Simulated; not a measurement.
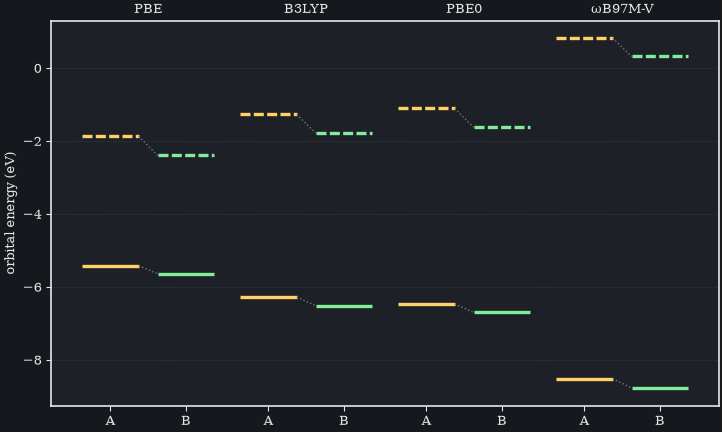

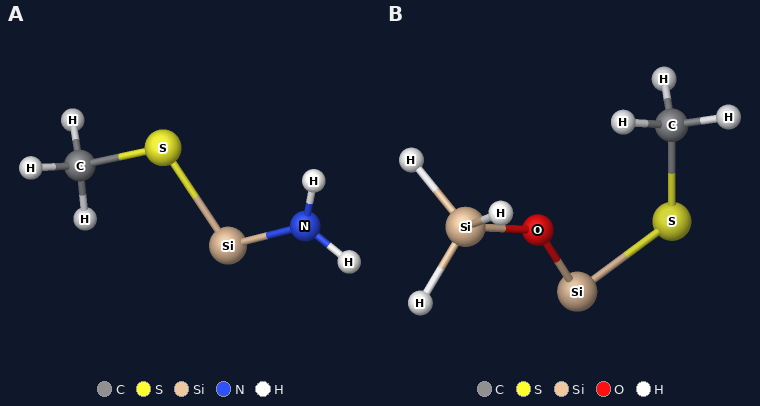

One change: A, CH₅NSSi (SMILES CS[Si]N), becomes B, CH₆OSSi₂ (SMILES CS[Si]O[SiH3]). NH₂ on Si is replaced by SiH₃O (bound through O). HOMO (solid) and LUMO (dashed) computed in def2-TZVPP at PBE0-D4/def2-TZVP geometries, both minima by their frequencies, gas phase. Empty levels above zero depend strongly on the basis.

What does the change do to HOMO and LUMO?

Answer. PBE: the HOMO falls by 0.22 eV, the LUMO falls by 0.53 eV, and the separation goes from 3.55 to 3.24 eV. B3LYP: the HOMO falls by 0.24 eV, the LUMO falls by 0.51 eV, and the separation goes from 5.01 to 4.73 eV. PBE0: the HOMO falls by 0.24 eV, the LUMO falls by 0.51 eV, and the separation goes from 5.36 to 5.08 eV. ωB97M-V: the HOMO falls by 0.26 eV, the LUMO falls by 0.50 eV, and the separation goes from 9.33 to 9.09 eV.

Do the functionals agree on the effect?

Answer. They agree on the direction for both levels; the HOMO shift lies between −0.26 and −0.22 eV and the LUMO shift between −0.53 and −0.50 eV, while the separations themselves differ by up to 5.9 eV between functionals.

Caveats: one conformer of each flexible molecule.
